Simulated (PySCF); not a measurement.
# C$_{3}$H$_{10}$O$_{2}$Si: one change and its effect

System: C$_{3}$H$_{10}$O$_{2}$Si, SMILES CO[SiH](C)OC.
Method of run 1: TDDFT wB97X-D/def2-SVPD, vertical, gas phase, core orbitals frozen in the response (PySCF 2.14.0).

The geometry comes from this level: PBE0-D3(BJ)/def2-SVP. Text and figures count atoms from 1; the logs count them from 0 in places.

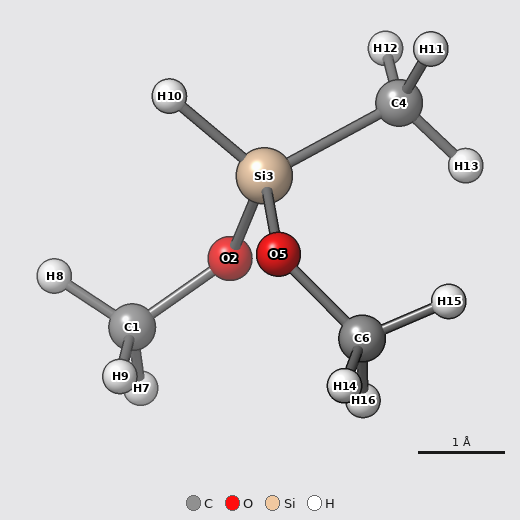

The structure (ball-and-stick view, seen at a tilt; atoms are numbered from 1 in the order of the input).

Input file, run 1:
```
{"job": {"kind": "uv", "xc": "wB97X-D", "basis": "def2-SVPD", "ip": true}, "charge": 0, "multiplicity": 1}
C     -2.066534    -0.958510    -0.795297
O     -1.238181     0.163245    -0.660027
Si    -0.293175     0.461896     0.676752
C      0.564398     2.075606     0.340073
O      0.778108    -0.789709     0.917733
C      1.794760    -1.131050     0.017005
H     -2.378380    -1.048033    -1.847580
H     -2.978934    -0.869137    -0.177745
H     -1.553346    -1.894485    -0.509737
H     -1.116861     0.468193     1.916976
H      1.255098     2.332989     1.157363
H     -0.171179     2.888027     0.238828
H      1.137853     2.024118    -0.598300
H      2.254301    -2.077862     0.340200
H      2.591106    -0.364878    -0.017452
H      1.413539    -1.270860    -1.010943
```

The first line tells a small driver script what to run in PySCF; the rest is the geometry in Å.

Hardware: 1 CPU thread, shared host.

Output (run 1):
```
coarse grid: 13256 points
cycle   1  E = -559.7595792831  dE =  5.262e-01  |g| = 8.504e-01  |ddm| = 5.042e+00
cycle   2  E = -559.7156999277  dE =  4.388e-02  |g| = 1.013e+00  |ddm| = 2.282e+00
cycle   3  E = -559.8991451241  dE = -1.834e-01  |g| = 5.168e-02  |ddm| = 9.828e-01
cycle   4  E = -559.8997191536  dE = -5.740e-04  |g| = 2.247e-02  |ddm| = 1.159e-01
cycle   5  E = -559.8998483312  dE = -1.292e-04  |g| = 4.418e-03  |ddm| = 5.117e-02
cycle   6  E = -559.8998537039  dE = -5.373e-06  |g| = 8.895e-04  |ddm| = 1.380e-02
final grid: 121688 points
cycle   7  E = -559.9871935520  dE = -8.945e-05  |g| = 3.466e-03  |ddm| = 1.069e-01
cycle   8  E = -559.9871958763  dE = -2.324e-06  |g| = 2.394e-03  |ddm| = 1.836e-02
cycle   9  E = -559.9871970031  dE = -1.127e-06  |g| = 6.995e-04  |ddm| = 3.429e-03
cycle  10  E = -559.9871970938  dE = -9.068e-08  |g| = 3.236e-04  |ddm| = 1.654e-03
cycle  11  E = -559.9871971166  dE = -2.281e-08  |g| = 3.922e-05  |ddm| = 5.568e-04
cycle  12  E = -559.9871971173  dE = -6.999e-10  |g| = 1.229e-05  |ddm| = 1.738e-04
converged SCF energy = -559.9871971173

Static polarisability (au): isotropic 69.944, principal 63.409 71.039 75.384

Singlet excitations
state   eV       nm        f      main configurations
  1   7.9620    155.7   0.00108   H->L 0.67
  2   8.0832    153.4   0.00376   H-1->L 0.51, H->L+3 0.12
  3   8.3003    149.4   0.00603   H-2->L 0.59, H-1->L 0.09
  4   8.4719    146.3   0.01116   H->L+1 0.33, H->L+3 0.28, H->L+5 0.09
  5   8.6273    143.7   0.01931   H-2->L+3 0.30, H-1->L+1 0.13, H-3->L 0.09
  6   8.6570    143.2   0.03829   H->L+3 0.19, H->L+4 0.14, H-1->L+1 0.13
  7   8.7178    142.2   0.02344   H-1->L+3 0.24, H-2->L+3 0.13, H->L+2 0.09
  8   8.7851    141.1   0.02363   H-2->L+1 0.20, H-2->L+3 0.17, H->L+1 0.11
  9   8.9648    138.3   0.03538   H-1->L+5 0.22, H-1->L+4 0.17, H->L+5 0.14
 10   9.0429    137.1   0.09649   H->L+5 0.17, H-1->L+3 0.17, H-1->L+2 0.10

Triplet excitations (Tamm-Dancoff, eV): 7.8272 7.9143 8.1475 8.2229
Vertical ionisation energy (delta-SCF) = 10.1869 eV
```

For run 2 the input was changed thus:
```diff
-"xc": "wB97X-D"
+"xc": "CAM-B3LYP"
```

What does this change do to the results?

The total energies belong to different methods, so their difference says nothing on which is more stable or more accurate. The HOMO goes from −9.98 to −9.51 eV. The LUMO goes from 2.20 to 1.22 eV. The lowest excitation goes from 7.96 to 7.75 eV. The strongest computed line goes from 9.04 to 8.84 eV (the strongest in each run, whichever transition that is). The functional changes from wB97X-D to CAM-B3LYP. The number of SCF iterations is the same.

Output (run 2):
```
coarse grid: 13256 points
cycle   1  E = -559.7256896733  dE =  5.179e-01  |g| = 8.622e-01  |ddm| = 5.325e+00
cycle   2  E = -559.6347177918  dE =  9.097e-02  |g| = 1.134e+00  |ddm| = 2.401e+00
cycle   3  E = -559.8674975021  dE = -2.328e-01  |g| = 6.355e-02  |ddm| = 1.120e+00
cycle   4  E = -559.8682235714  dE = -7.261e-04  |g| = 2.898e-02  |ddm| = 1.204e-01
cycle   5  E = -559.8684336758  dE = -2.101e-04  |g| = 4.950e-03  |ddm| = 4.453e-02
cycle   6  E = -559.8684397108  dE = -6.035e-06  |g| = 9.817e-04  |ddm| = 1.138e-02
final grid: 121688 points
cycle   7  E = -559.9642435960  dE = -2.685e-05  |g| = 3.475e-03  |ddm| = 5.225e-02
cycle   8  E = -559.9642437413  dE = -1.453e-07  |g| = 3.597e-03  |ddm| = 9.676e-03
cycle   9  E = -559.9642463532  dE = -2.612e-06  |g| = 5.131e-04  |ddm| = 3.641e-03
cycle  10  E = -559.9642464013  dE = -4.804e-08  |g| = 1.507e-04  |ddm| = 6.826e-04
cycle  11  E = -559.9642464062  dE = -4.871e-09  |g| = 3.257e-05  |ddm| = 2.821e-04
cycle  12  E = -559.9642464064  dE = -2.424e-10  |g| = 1.166e-05  |ddm| = 6.765e-05
converged SCF energy = -559.9642464064

Static polarisability (au): isotropic 70.096, principal 63.569 71.171 75.549

Singlet excitations
state   eV       nm        f      main configurations
  1   7.7523    159.9   0.00161   H->L 0.74
  2   7.8784    157.4   0.00256   H-1->L 0.52, H-2->L 0.10, H->L+1 0.10
  3   8.0662    153.7   0.00566   H-2->L 0.59, H-1->L 0.17
  4   8.3014    149.4   0.01189   H->L+1 0.39, H->L+3 0.24
  5   8.4501    146.7   0.01674   H-1->L+1 0.22, H-3->L 0.15, H-2->L+3 0.14
  6   8.5131    145.6   0.05277   H->L+3 0.30, H->L+4 0.17, H->L+1 0.15
  7   8.5255    145.4   0.01278   H-1->L+3 0.22, H-1->L+1 0.19, H-2->L+1 0.13
  8   8.5929    144.3   0.02554   H-2->L+3 0.34, H-2->L+1 0.15, H-1->L+3 0.11
  9   8.7828    141.2   0.03208   H-1->L+5 0.14, H-1->L+4 0.12, H-1->L+1 0.10
 10   8.8438    140.2   0.07841   H->L+5 0.29, H-1->L+5 0.12, H-1->L+3 0.11

Triplet excitations (Tamm-Dancoff, eV): 7.5660 7.6595 7.8750 7.9957
Vertical ionisation energy (delta-SCF) = 10.2807 eV
```

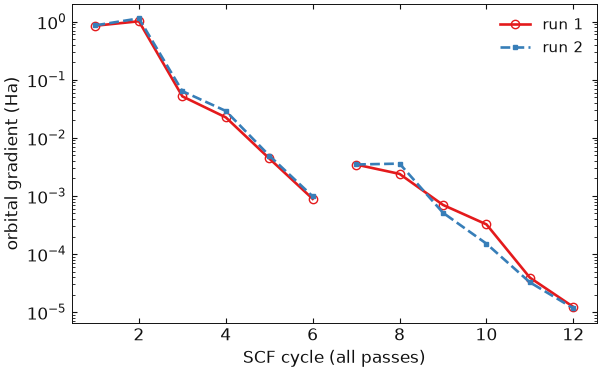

Convergence of the two runs: orbital gradient against the SCF cycle. A break in a curve parts two SCF passes (coarse and final grid). Run 1 takes 12 cycles in all, and run 2 takes 12.

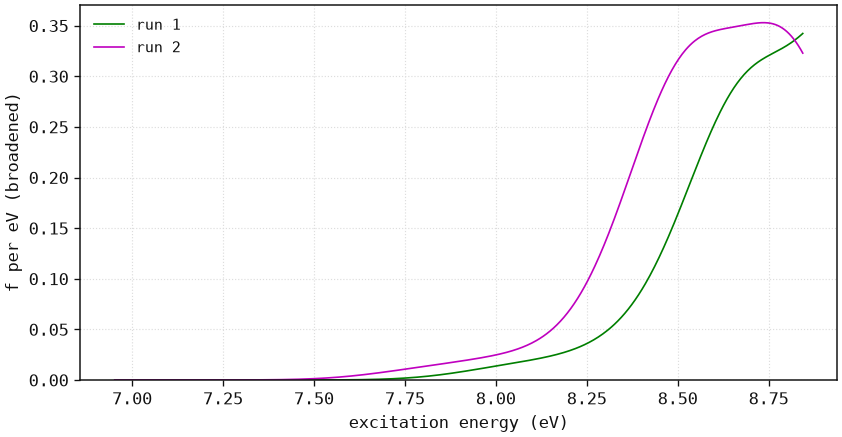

Absorption of the two runs from their computed states, each broadened by a Gaussian of 0.35 eV full width; the range ends where the shorter list of states ends.

The two runs side by side:

| quantity | run 1 | run 2 |
| --- | --- | --- |
| outcome | converged | converged |
| total energy (hartree) | −559.987197 | −559.964246 |
| HOMO (eV) | −9.98 | −9.51 |
| LUMO (eV) | 2.20 | 1.22 |
| dipole moment (D) | 0.78 | 0.78 |
| lowest excitation (eV) | 7.96 | 7.75 |
| SCF iterations | 12 | 12 |
| strongest computed line (eV) | 9.04 | 8.84 |
| basis functions | 210 | 210 |
| wall time (shared host) | 3.6 min | 3.8 min |
